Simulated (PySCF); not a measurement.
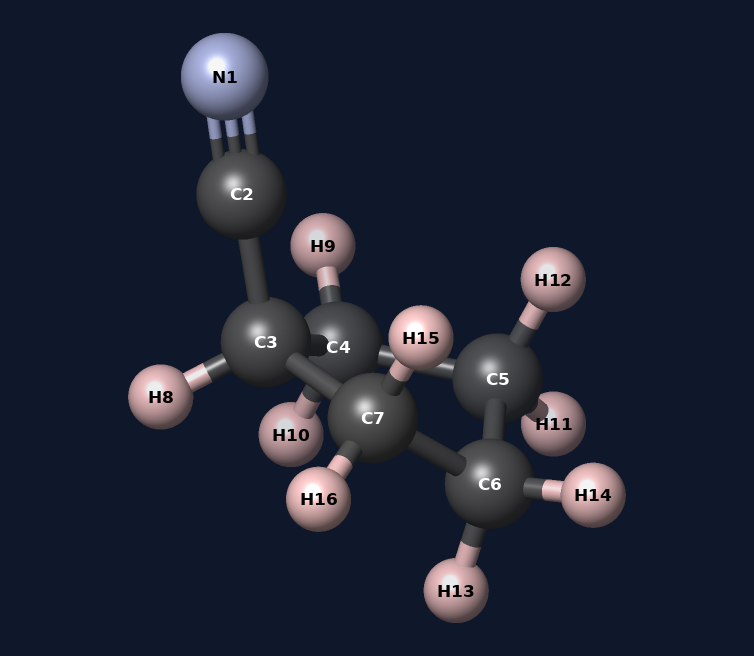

The geometry was computed by an optimisation with GFN2-xTB. No frequency run is at hand to confirm it as a minimum. Electric field gradients from the ground-state density, PBE0/pcSseg-1 (PySCF 2.14.0), non-relativistic apart from any core potentials.

Give the largest field-gradient component, the quadrupole coupling constant and the asymmetry for 14N at N1 (Q = 20.44 mb), 2H at H8 (Q = 2.86 mb), 2H at H9 (Q = 2.86 mb).

```tsv
atom	V_zz (a.u.)	e²qQ/h (MHz)	η
N1	−0.949	−4.56	0.03
H8	0.296	0.199	0.03
H9	0.304	0.205	0.03
```

The PBE0/pcSseg-1 NMR shielding run behind this (16 atoms in its input) needed 20 s of wall time on one thread (processor not recorded).
